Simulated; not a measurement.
# ZrRuN2: a trial structure relaxed, part 2 of 3

Aim: relax a trial structure of ZrRuN2 and see where it ends.

DFT PBE, scalar-relativistic, plane waves, PAW.

### 3 Rough relaxation on the coarse mesh

File input.yaml:

```yaml
crystal:
  lattice:
    - [3.29222009, 0.0, 0.0]
    - [0.0, 3.29222009, 0.0]
    - [0.0, 0.0, 5.75458227]
  atoms:
    - { symbol: Zr, position: [0.0, 0.0, 0.5] }
    - { symbol: Ru, position: [0.0, 0.0, 0.0], spin: 1.0 }
    - { symbol: "N", position: [0.5, 0.5, 0.74076002] }
    - { symbol: "N", position: [0.5, 0.5, 0.25923998] }
basis:
  ecutwfc: 420
kpoints:
  mp_grid: { grid: [6, 6, 4] }
hamiltonian:
  xc: pbe
scf:
  occupations: { method: gaussian, width: 0.1 }
  lower_state_search: "off"
output:
  forces: true
  stress: true
  eigenvalues: true
  populations: true
magnetization:
  spin_polarized: true
relax:
  adjacent_minimum: "off"
  f_tol: 0.04
  max_steps: 70
  cell: { stress_tol: 0.4 }
```

Started as:

```sh
> dft run input.yaml --threads 1 --pin off --max-ram 2560MiB --backend cpu --events-out ev --progress --plain --runs-dir out
```

Standard output:

```text
Warning: RAYON_NUM_THREADS=1 ignored (pool sized by the plan → 1); use --threads N
Engine: dft, x86_64-unknown-linux-gnu
Pseudopotentials: kind: paw
Pseudopotential: Zr, paw, valence charge 12, recommended cutoff 420 eV (normal), Zr.paw
Pseudopotential: Ru, paw, valence charge 16, recommended cutoff 420 eV (normal), Ru.paw
Pseudopotential: N, paw, valence charge 5, recommended cutoff 420 eV (normal), N.paw
Functional definition: PBE
  parameter kappa = 0.804
  parameter beta = 0.06672455060314922
  exchange = pbe_x(kappa = kappa, mu = beta*pi^2/3)
  correlation = pbe_c(beta = beta)
Crystal: 4 atoms, lattice volume = 62.372 Å³
Basis set: ecut = 420 eV, 1235 PW (Γ), exchange–correlation on 48×48×80 points (8 copies of the dense FFT grid, shifted against one another)
Bands: 24, of which v1, the nominal top of the filled ones, is band 19 counted from 1 (18 counted from 0)
Symmetry: 16 space group operations
Space group: P4/mmm (ITA 123), of the structure as read, at distance tolerance 4.0e-5 Å
Magnetic group: BNS 123.339 (UNI 999), of the structure as read, at distance tolerance 4.0e-5 Å
k-points: 30 of 144
Non-local potential: Zr, projectors of the file, l = 0: 3, l = 1: 2, l = 2: 2, l = 3: 2
Non-local potential: Ru, projectors of the file, l = 0: 3, l = 1: 2, l = 2: 2, l = 3: 1
Non-local potential: N, projectors of the file, l = 0: 2, l = 1: 2, l = 2: 1
PAW form: soft (Blöchl's): semilocal exchange-correlation on the pseudo side does not see the compensation charge
PAW one-centre angular grid: Zr, 590 points (default); XC on 64 Gauss nodes
PAW one-centre angular grid: Ru, 590 points (default); XC on 64 Gauss nodes
PAW one-centre angular grid: N, 110 points (default); XC on 64 Gauss nodes
Initial density: superposition of atomic densities (chi_scale 0.1, normalization cell, long waves kept (reshape's long-wave potential 0.17 eV rms))
Starting moments: Σ|m| = 1 μB on 1 of 4 sites
Initial wavefunctions: pseudopotential atomic-orbital guess
Functional: x = pbe(κ = 0.804, μ = 0.2195149727645171), c = pbe(β = 0.06672455060314922)
SCF iter   1: F=—  HF=-10837.844736 eV  |F-HF|=—  |Δ(HF+E_count)|=         —  Δρ=1.76e-1 (↑1.76e-1 ↓1.43e-1)  dr2=2.19e2  dr2_m=2.55e-1  M=0.443 μB ∫|m|=0.586 μB  β_m=0.30  ethr=3.10e-3  ⟨swp⟩=4.0  Hψ=5027  notcnv=0
preconditioner: auto → Kerker (q_TF=auto, 2.512 Å⁻¹)  [metal: Δε(μ)=0.019 eV  Ē_g=6.148 eV  σ=0.100 eV  W_gap=0.11  n_scr=16 (ndim 8)  ℏωp=22.1 eV  f_vac=0.000  D(μ)=3.36/eV (n_scr^D=36)]
spin=Collinear: Kerker preconditioning applied to the charge; magnetization (m = ρ↑ − ρ↓) channel mixes plain (no charge-response kernel on spin).
SCF iter   2: F=—  HF=-10827.148589 eV  |F-HF|=—  |Δ(HF+E_count)|=    1.07e1  Δρ=7.92e-2 (↑6.34e-2 ↓7.92e-2)  dr2=1.89e1  dr2_m=5.98e-2  M=0.644 μB ∫|m|=0.677 μB  β_m=0.30  ethr=3.10e-3  ⟨swp⟩=3.7  Hψ=3927  notcnv=0  defer=17
SCF iter   3: F=—  HF=-10825.897875 eV  |F-HF|=—  |Δ(HF+E_count)|=    1.25e0  Δρ=2.44e-2 (↑1.55e-2 ↓2.44e-2)  dr2=2.30e0  dr2_m=2.91e-2  M=0.873 μB ∫|m|=0.952 μB  β_m=1.00  ethr=3.10e-3  ⟨swp⟩=2.2  Hψ=3249  notcnv=0  defer=8
SCF iter   4: F=—  HF=-10825.793573 eV  |F-HF|=—  |Δ(HF+E_count)|=   1.04e-1  Δρ=1.64e-2 (↑1.64e-2 ↓1.37e-2)  dr2=5.92e-1  dr2_m=3.75e-2  M=1.142 μB ∫|m|=1.254 μB  β_m=1.00  ethr=3.10e-3  ⟨swp⟩=1.3  Hψ=1774  notcnv=0  defer=4
SCF iter   5: F=—  HF=-10825.690040 eV  |F-HF|=—  |Δ(HF+E_count)|=   1.04e-1  Δρ=1.05e-2 (↑9.25e-3 ↓1.05e-2)  dr2=1.93e-1  dr2_m=2.66e-2  M=1.393 μB ∫|m|=1.521 μB  β_m=1.00  ethr=1.56e-3  ⟨swp⟩=2.1  Hψ=2590  notcnv=0  defer=6
SCF iter   6: F=—  HF=-10825.697328 eV  |F-HF|=—  |Δ(HF+E_count)|=   7.29e-3  Δρ=8.57e-3 (↑8.57e-3 ↓2.69e-3)  dr2=9.64e-2  dr2_m=9.27e-3  M=1.526 μB ∫|m|=1.686 μB  β_m=1.00  ethr=5.07e-4  ⟨swp⟩=1.9  Hψ=1805  notcnv=0  defer=8
SCF iter   7: F=—  HF=-10825.707117 eV  |F-HF|=—  |Δ(HF+E_count)|=   9.79e-3  Δρ=5.34e-3 (↑4.06e-3 ↓5.34e-3)  dr2=1.29e-2  dr2_m=1.08e-2  M=1.670 μB ∫|m|=1.848 μB  β_m=1.00  ethr=2.54e-4  ⟨swp⟩=1.5  Hψ=1657  notcnv=0  defer=8
SCF iter   8: F=—  HF=-10825.721431 eV  |F-HF|=—  |Δ(HF+E_count)|=   1.43e-2  Δρ=4.36e-3 (↑4.36e-3 ↓4.09e-3)  dr2=2.29e-3  dr2_m=9.04e-3  M=1.812 μB ∫|m|=2.005 μB  β_m=1.00  ethr=3.38e-5  ⟨swp⟩=2.2  Hψ=2221  notcnv=0  defer=8
SCF iter   9: F=—  HF=-10825.734572 eV  |F-HF|=—  |Δ(HF+E_count)|=   1.31e-2  Δρ=4.71e-3 (↑3.86e-3 ↓4.71e-3)  dr2=2.95e-3  dr2_m=1.03e-2  M=1.973 μB ∫|m|=2.169 μB  β_m=1.00  ethr=6.03e-6  ⟨swp⟩=2.0  Hψ=2599  notcnv=0  defer=8
SCF iter  10: F=—  HF=-10825.747801 eV  |F-HF|=—  |Δ(HF+E_count)|=   1.32e-2  Δρ=4.42e-3 (↑3.92e-3 ↓4.42e-3)  dr2=1.04e-3  dr2_m=9.44e-3  M=2.136 μB ∫|m|=2.326 μB  β_m=1.00  ethr=6.03e-6  ⟨swp⟩=2.0  Hψ=2510  notcnv=0  defer=8
SCF iter  11: F=—  HF=-10825.761320 eV  |F-HF|=—  |Δ(HF+E_count)|=   1.35e-2  Δρ=5.24e-3 (↑3.24e-3 ↓5.24e-3)  dr2=1.49e-2  dr2_m=9.33e-3  M=2.302 μB ∫|m|=2.484 μB  β_m=1.00  ethr=2.74e-6  ⟨swp⟩=2.0  Hψ=2654  notcnv=0  defer=8
SCF iter  12: F=—  HF=-10825.774419 eV  |F-HF|=—  |Δ(HF+E_count)|=   1.31e-2  Δρ=5.43e-3 (↑2.55e-3 ↓5.43e-3)  dr2=4.53e-2  dr2_m=5.65e-3  M=2.427 μB ∫|m|=2.608 μB  β_m=1.00  ethr=2.74e-6  ⟨swp⟩=2.0  Hψ=2607  notcnv=0  defer=8
SCF iter  13: F=—  HF=-10825.783402 eV  |F-HF|=—  |Δ(HF+E_count)|=   8.98e-3  Δρ=4.75e-3 (↑2.59e-3 ↓4.75e-3)  dr2=5.68e-2  dr2_m=2.23e-3  M=2.501 μB ∫|m|=2.685 μB  β_m=0.30  ethr=2.74e-6  ⟨swp⟩=2.0  Hψ=2610  notcnv=0  defer=8
Mixer restart at iter 13: flushing history
spin-set hold released at iteration 13 (site moments contracting): the magnetisation degrees of freedom join the quasi-Newton model from the next iteration; the mixer history was flushed
SCF iter  14: F=—  HF=-10825.786775 eV  |F-HF|=—  |Δ(HF+E_count)|=   3.37e-3  Δρ=2.06e-3 (↑2.06e-3 ↓1.34e-3)  dr2=2.97e-3  dr2_m=6.54e-4  M=2.483 μB ∫|m|=2.666 μB  β_m=0.33  ethr=2.74e-6  ⟨swp⟩=2.0  Hψ=2546  notcnv=0  defer=8
SCF iter  15: F=—  HF=-10825.790428 eV  |F-HF|=—  |Δ(HF+E_count)|=   3.65e-3  Δρ=1.71e-3 (↑1.50e-3 ↓1.71e-3)  dr2=2.65e-3  dr2_m=1.10e-3  M=2.508 μB ∫|m|=2.692 μB  β_m=0.35  ethr=2.74e-6  ⟨swp⟩=2.2  Hψ=2485  notcnv=0  defer=10
SCF iter  16: F=—  HF=-10825.793969 eV  |F-HF|=—  |Δ(HF+E_count)|=   3.54e-3  Δρ=1.19e-3 (↑1.19e-3 ↓1.03e-3)  dr2=5.61e-4  dr2_m=5.82e-4  M=2.535 μB ∫|m|=2.721 μB  β_m=0.68  ethr=2.74e-6  ⟨swp⟩=2.0  Hψ=1981  notcnv=0  defer=10
SCF iter  17: F=—  HF=-10825.795000 eV  |F-HF|=—  |Δ(HF+E_count)|=   1.03e-3  Δρ=4.37e-4 (↑2.35e-4 ↓4.37e-4)  dr2=5.21e-4  dr2_m=1.89e-5  M=2.567 μB ∫|m|=2.757 μB  β_m=0.61  ethr=1.48e-6  ⟨swp⟩=2.0  Hψ=2537  notcnv=0  defer=10
SCF iter  18: F=—  HF=-10825.794983 eV  |F-HF|=—  |Δ(HF+E_count)|=   1.69e-5  Δρ=8.28e-5 (↑8.28e-5 ↓7.05e-5)  dr2=7.81e-6  dr2_m=2.61e-6  M=2.571 μB ∫|m|=2.761 μB  β_m=0.80  ethr=1.37e-6  ⟨swp⟩=1.6  Hψ=1603  notcnv=0  defer=13
SCF iter  19: F=—  HF=-10825.794986 eV  |F-HF|=—  |Δ(HF+E_count)|=   3.02e-6  Δρ=4.28e-5 (↑3.92e-5 ↓4.28e-5)  dr2=2.08e-6  dr2_m=8.19e-7  M=2.571 μB ∫|m|=2.761 μB  β_m=0.90  ethr=2.06e-8  ⟨swp⟩=2.1  Hψ=2057  notcnv=0  defer=17
SCF iter  20: F=—  HF=-10825.794989 eV  |F-HF|=—  |Δ(HF+E_count)|=   2.18e-6  Δρ=1.97e-5 (↑1.35e-5 ↓1.97e-5)  dr2=1.19e-7  dr2_m=1.49e-7  M=2.570 μB ∫|m|=2.760 μB  β_m=0.95  ethr=5.48e-9  ⟨swp⟩=2.0  Hψ=2232  notcnv=0  defer=17
SCF iter  21: F=—  HF=-10825.794989 eV  |F-HF|=—  |Δ(HF+E_count)|=   5.13e-7  Δρ=8.02e-6 (↑7.03e-6 ↓8.02e-6)  dr2=1.31e-7  dr2_m=2.24e-8  M=2.570 μB ∫|m|=2.760 μB  β_m=0.98  ethr=2.63e-10  ⟨swp⟩=5.9  Hψ=6409  notcnv=0
iter 22 did not close the SCF: its close was put off until two iterations running show no level that it waits for move by more than its bar (scf_convergence_deferred on its scf_iter line)
SCF iter  22: F=-10825.794989 eV  HF=-10825.794989 eV  |F-HF|=7.68e-10  |Δ(HF+E_count)|=   5.39e-8  Δρ=2.96e-6 (↑2.96e-6 ↓2.86e-6)  dr2=4.73e-9  dr2_m=4.10e-9  M=2.570 μB ∫|m|=2.759 μB  β_m=0.99  ethr=2.63e-10  ⟨swp⟩=2.4  Hψ=5106  notcnv=0
SCF iter  23: F=-10825.794989 eV  HF=-10825.794989 eV  |F-HF|=2.29e-8  |Δ(HF+E_count)|=   6.87e-9  Δρ=3.90e-6 (↑1.02e-6 ↓3.90e-6)  dr2=2.60e-8  dr2_m=1.68e-9  M=2.570 μB ∫|m|=2.759 μB  ethr=1.25e-11  ⟨swp⟩=1.7  Hψ=4025  notcnv=0
SCF 1 converged in 23 iterations: F = -10825.794989 eV  dr2 = 2.60e-8
relax step   1: F+E_penalty+E_count = -10825.79498922 eV  Δ(F+E_penalty+E_count) = +0.000e0 eV  max|allowed force component| = 1.339e0 eV/Å  Δτ_max = 0.0000 Å  P = -34.239 GPa  Ω = 62.372 Å³  (23 SCF iters, dr2 threshold 1.00e-7 eV, accepted)
[... from here on, the SCF cycles and remarks between the steps are left out ...]
relax step   2: F+E_penalty+E_count = -10827.56516152 eV  Δ(F+E_penalty+E_count) = -1.770e0 eV  max|allowed force component| = 8.636e-1 eV/Å  Δτ_max = 0.0627 Å  P = -28.874 GPa  Ω = 55.194 Å³  energy of the carried Pulay correction = +1.500e-2 eV  (10 SCF iters, dr2 threshold 4.00e-7 eV, accepted)
relax step   3: F+E_penalty+E_count = -10828.74017300 eV  Δ(F+E_penalty+E_count) = -1.175e0 eV  max|allowed force component| = 6.650e-2 eV/Å  Δτ_max = 0.0364 Å  P = -17.389 GPa  Ω = 49.106 Å³  energy of the carried Pulay correction = +2.925e-2 eV  (11 SCF iters, dr2 threshold 4.00e-7 eV, accepted)
relax step   4: F+E_penalty+E_count = -10829.18666047 eV  Δ(F+E_penalty+E_count) = -4.465e-1 eV  max|allowed force component| = 6.889e-1 eV/Å  Δτ_max = 0.0385 Å  P = +0.004 GPa  Ω = 43.753 Å³  energy of the carried Pulay correction = +4.313e-2 eV  (11 SCF iters, dr2 threshold 4.00e-7 eV, accepted)
relax step   5: F+E_penalty+E_count = -10829.31955933 eV  Δ(F+E_penalty+E_count) = -1.329e-1 eV  max|allowed force component| = 2.814e-1 eV/Å  Δτ_max = 0.1241 Å  P = +5.464 GPa  Ω = 41.524 Å³  energy of the carried Pulay correction = +4.933e-2 eV  (14 SCF iters, dr2 threshold 4.00e-7 eV, accepted)
relax step   6: F+E_penalty+E_count = -10829.33545057 eV  Δ(F+E_penalty+E_count) = -1.589e-2 eV  max|allowed force component| = 2.771e-2 eV/Å  Δτ_max = 0.0277 Å  P = -0.792 GPa  Ω = 42.422 Å³  energy of the carried Pulay correction = +4.680e-2 eV  (11 SCF iters, dr2 threshold 4.00e-7 eV, accepted)
relax step   7: F+E_penalty+E_count = -10829.33691823 eV  Δ(F+E_penalty+E_count) = -1.468e-3 eV  max|allowed force component| = 1.792e-2 eV/Å  Δτ_max = 0.0005 Å  P = -0.063 GPa  Ω = 42.293 Å³  energy of the carried Pulay correction = +4.716e-2 eV  (11 SCF iters, dr2 threshold 4.00e-7 eV, accepted)
relax step   8: F+E_penalty+E_count = -10829.32515559 eV  Δ(F+E_penalty+E_count) = +1.176e-2 eV  max|allowed force component| = 1.825e-2 eV/Å  Δτ_max = 0.0000 Å  P = -0.517 GPa  Ω = 42.293 Å³  stress off target by 7.38e-1 GPa  SCF on the basis re-selected at this cell (its energy is not comparable with the rows above)  (6 SCF iters)
relax step   9: F+E_penalty+E_count = -10829.32565773 eV  Δ(F+E_penalty+E_count) = -5.021e-4 eV  max|allowed force component| = 2.979e-3 eV/Å  Δτ_max = 0.0012 Å  P = +0.076 GPa  Ω = 42.197 Å³  energy of the carried Pulay correction = +2.597e-4 eV  (9 SCF iters, dr2 threshold 4.00e-7 eV, accepted)
relax step  10: F+E_penalty+E_count = -10829.32540501 eV  Δ(F+E_penalty+E_count) = +2.527e-4 eV  max|allowed force component| = 2.937e-3 eV/Å  Δτ_max = 0.0000 Å  P = +0.067 GPa  Ω = 42.197 Å³  stress off target by 7.75e-2 GPa  SCF on the basis re-selected at this cell (its energy is not comparable with the rows above)  (4 SCF iters)
basis re-selected at this cell: Δ(F+E_penalty+E_count) = +2.527e-4 eV, ΔP = -0.009 GPa vs the last step (what re-selecting the basis moved, of the pressure what is left beyond the Pulay correction that the steps carried, after the strain that the cell walked since its last selection, with what the two solves' SCF thresholds leave and, on support functions, any second-order correction that the steps lacked; it is no measure of the basis error at this ecutwfc). This SCF's stress stands 7.75e-2 GPa from its target on what of the cell is left free (relax.cell.stress_tol is 4.00e-1 GPa) and its largest allowed force component is 2.94e-3 eV/Å (relax.f_tol is 4.00e-2 eV/Å): within both
SCF converged after 4 iterations
Magnetization: 0.3329 μB (19.1664 up, 18.8336 down)
Absolute magnetization: 0.3427 μB (∫|ρ↑−ρ↓|, with the PAW one-centre terms)
Spin contamination: 0.0044 ħ² per cell (⟨S²⟩ above its minimum at these occupations)
Per-site moments (μB) at R_I (Å): [(0.019593884805349033, 0.9955914565441443), (0.24230645476020407, 0.9790548281711161), (0.011039530122471353, 0.9790548281711163), (0.011039530122471362, 0.9790548281711161)]
Free energy (F): -10829.325405 eV
Harris-Foulkes:  -10829.325405 eV  (|F-HF|=2.18e-11)
Internal energy: -10829.305794 eV  (E = F + TS)
E sigma→0 (E₀):  -10829.315600 eV
Entropy (-TS):   -0.019611 eV (-4.903 meV/atom)
Fermi energy:    19.261507 eV
--- Per-component energies (eV) ---
  E_band       = -62.033307
  E_kinetic    = 1109.034535
  E_local      = -2135.787649  (includes V_loc(G=0)·N_el)
  E_nonlocal   = 516.979376
  E_hartree    = 685.558701
  E_xc         = -472.942390
  E_vxc        = -583.872676  (∫ρ·V_xc dr)
  E_paw        = -6668.709038  (= ΣΔE_a)
  E_vpaw       = -339.504651  (= ΣTr[D̂ρ^β])
  E_aug_tail   = 0.000058  (compensation charges beyond the density's cutoff)
  E_ewald      = -3863.439388
  E_smearing   = -0.019611  (= −TS)
  E_closure    = -0.000000  (closes the sum)
  Σ components = -10829.325405   (vs F -10829.325405, Δ=0.00e0)
--- Forces (eV/Å), atoms counted from 1 ---
  atom   1  Zr    -0.00000000     0.00000000     0.00000000
  atom   2  Ru     0.00000000     0.00000000    -0.00000000
  atom   3  N      0.00000000     0.00000000    -0.00293748
  atom   4  N     -0.00000000     0.00000000     0.00293748
  max |Σ_I F_I| component: 2.09e-29 eV/Å
--- Stress (GPa, compression-positive) ---
        0.077458      -0.000000      -0.000000
       -0.000000       0.077458      -0.000000
       -0.000000      -0.000000       0.044817
  P = ⅓ Tr σ = 0.0666 GPa (0.666 kbar)
--- Band table (eV; the first three rows and the last of 60) ---
  k-point 0 ↑: bands = ["-54.2918", "-29.8029", "-24.2577", "-24.1446", "-24.1446", "-8.1169", "-7.0061", "-7.0061", "2.7030", "4.9821", "11.3465", "14.4712", "14.9095", "15.1951", "15.1951", "16.9785", "17.5097", "17.5097", "17.8301", "18.7373", "20.4018", "20.4018", "22.6911", "23.6141"]
  k-point 1 ↑: bands = ["-54.2917", "-29.8056", "-24.2503", "-24.1446", "-24.1446", "-8.1501", "-7.0067", "-7.0067", "2.9813", "4.5537", "12.0341", "14.5050", "14.8443", "15.4125", "15.4125", "16.9075", "17.1341", "17.1341", "17.4628", "18.7387", "20.5783", "20.5783", "21.7201", "24.3547"]
  k-point 2 ↑: bands = ["-54.2917", "-29.8082", "-24.2429", "-24.1446", "-24.1446", "-8.1830", "-7.0072", "-7.0072", "3.6886", "3.7148", "13.2860", "13.9544", "14.5405", "15.7612", "15.7612", "16.6464", "16.6464", "16.8353", "17.6308", "18.7401", "20.5562", "20.7365", "20.7365", "25.0036"]
  k-point 29 ↓: bands = ["-54.0110", "-29.3271", "-24.2413", "-24.2413", "-24.0012", "-8.4551", "-8.4551", "-7.5443", "4.9879", "5.0742", "12.7195", "12.7195", "12.8001", "12.8001", "13.9102", "14.6562", "17.6240", "20.3725", "20.6086", "20.6086", "20.9015", "21.5356", "23.2953", "23.2953"]
--- Relaxed structure (8 steps of the walk, 8 accepted, 2 SCFs on fresh bases) ---
  F+E_penalty+E_count = -10829.32540501 eV   max|allowed force component| = 2.937e-3 eV/Å   (the final SCF, on the basis selected at the relaxed cell)
  cell:  # Å, volume = 42.1972 Å³
    - [2.7853357070168827, -2.198373783578246e-33, 0.0]
    - [-2.1584033511495506e-33, 2.7853357070168827, 0.0]
    - [0.0, 0.0, 5.439121464250665]
  atoms:
    - { symbol: Zr, position: [-1.511044813738416e-34, 4.298908212998707e-36, 0.5] }
    - { symbol: Ru, position: [1.3430874696026523e-34, -3.6990605553709796e-36, -3.0145080817079133e-19] }
    - { symbol: N, position: [0.49999999999999994, 0.49999999999999994, 0.7564868052342802] }
    - { symbol: N, position: [0.49999999999999994, 0.49999999999999994, 0.24351319476571967] }
--- Löwdin populations: 4 sites ---
  site symbol       q [e]    m [muB]
     0     Zr     11.2977     0.0362
     1     Ru     15.2899     0.2689
     2      N      5.6418     0.0127
     3      N      5.6418     0.0127
  spilling = 0.003388 (of n_electrons = 38.000000)
```

It took 39 s on 1 thread of Intel Xeon 6975P-C (Granite Rapids), shared host; peak memory 0.45 GiB.

Relaxation path:

| step | energy from step 1 (eV/cell) | largest force component (eV/Å) | pressure (GPa) | volume (Å³) |
| --- | --- | --- | --- | --- |
| 1 | 0.0000 | 1.3388 | -34.24 | 62.37 |
| 2 | -1.7702 | 0.8636 | -28.87 | 55.19 |
| 3 | -2.9452 | 0.0665 | -17.39 | 49.11 |
| 4 | -3.3917 | 0.6889 | 0.00 | 43.75 |
| 5 | -3.5246 | 0.2814 | 5.46 | 41.52 |
| 6 | -3.5405 | 0.0277 | -0.79 | 42.42 |
| 7 | -3.5419 | 0.0179 | -0.06 | 42.29 |
| 8 | -3.5302 | 0.0183 | -0.52 | 42.29 |
| 9 | -3.5307 | 0.0030 | 0.08 | 42.20 |
| 10 | -3.5304 | 0.0029 | 0.07 | 42.20 |

Step 1 is the start. Steps 8, 10 each repeat the geometry before them on a plane-wave basis chosen anew, so the energy can jump there without any move.

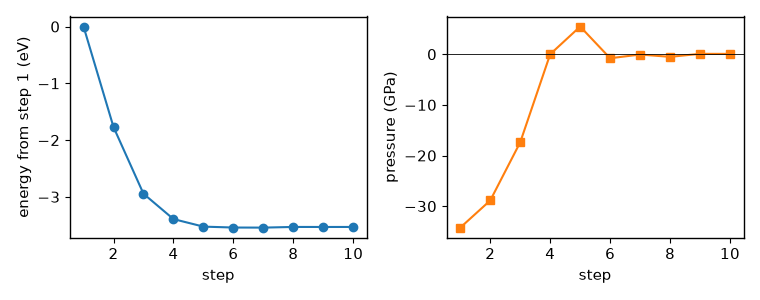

Energy and pressure along the relaxation.

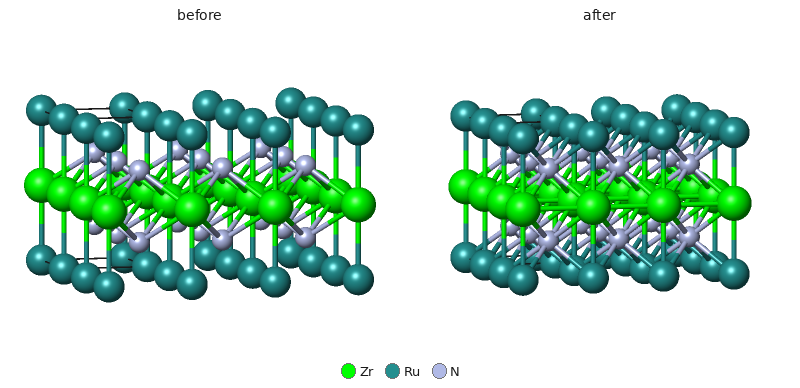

Before and after, at one scale.

|  | before | after | change |
| --- | --- | --- | --- |
| a (Å) | 3.292 | 2.785 | -15.4 % |
| b (Å) | 3.292 | 2.785 | -15.4 % |
| c (Å) | 5.755 | 5.439 | -5.5 % |
| volume (Å³/atom) | 15.59 | 10.55 | -32.3 % |
| shortest distance (Å) | 2.709 | 2.373 | -12.4 % |
| space group (0.01 Å) | P4/mmm | P4/mmm | same |

Forces and stress were held to the start's 16 operations: a distortion of lower symmetry was not tested.

Per atom:

| atom | moment in the atom's sphere (μB) | Löwdin electrons |
| --- | --- | --- |
| Zr1 | 0.02 | 11.30 |
| Ru2 | 0.24 | 15.29 |
| N3 | 0.01 | 5.64 |
| N4 | 0.01 | 5.64 |

[end of part 2 of 3]
